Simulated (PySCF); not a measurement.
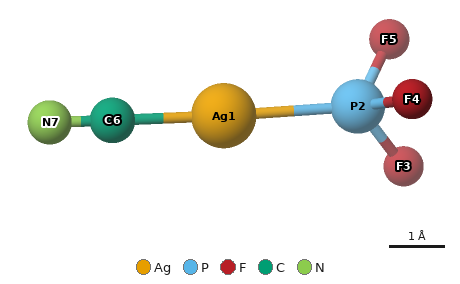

AgCPNF$_{3}$, before the relaxation. Style: ball-and-stick. Shown at a tilt.

The start comes from GFN2-xTB.

Theory: PySCF, PBE0-D3(BJ)/def2-SVP geometry optimisation, gas phase.

```xyz
7

Ag    0.0192    0.0673   -1.0137
P     0.0122    0.0202    1.4592
F    -1.1094    0.7433    2.3037
F     1.2203    0.5159    2.3478
F    -0.1376   -1.3831    2.1705
C    -0.0003    0.0330   -3.0579
N    -0.0043    0.0034   -4.2097
```

> Where does the relaxation end?

The largest move after the best rigid fit is that of F4, 0.19 Å. Largest moves by element: F 0.19 Å, Ag 0.13 Å, N 0.13 Å, C 0.13 Å, P 0.06 Å. Some distances before and after: Ag1–P2 2.473 → 2.332 Å, Ag1–C6 2.045 → 2.030 Å, C6–N7 1.152 → 1.164 Å, P2–F3 1.579 → 1.572 Å. Among the angles between lasting bonds that change: Ag1–P2–F4 123.7° → 117.3°, F3–P2–F4 95.7° → 99.8°, Ag1–P2–F3 121.9° → 118.2°. The energy falls by 0.165 eV in 7 geometry steps. Largest force component: 1.8 eV/Å at the start, 0.018 eV/Å at the end. The run took about 40 core-seconds on a shared host.

Final geometry:

```xyz
7

Ag   -0.0088    0.0128   -0.9026
P    -0.0105   -0.0232    1.4295
F    -1.1332    0.7782    2.1841
F     1.2602    0.5458    2.1597
F    -0.1367   -1.4101    2.1588
C     0.0096    0.0423   -2.9328
N     0.0194    0.0542   -4.0967
```

The end point in the same view:

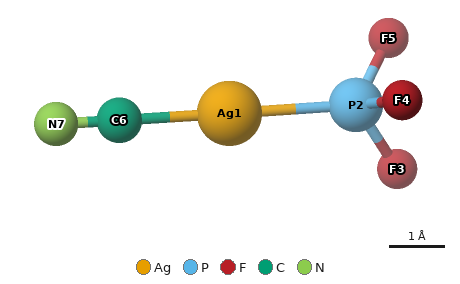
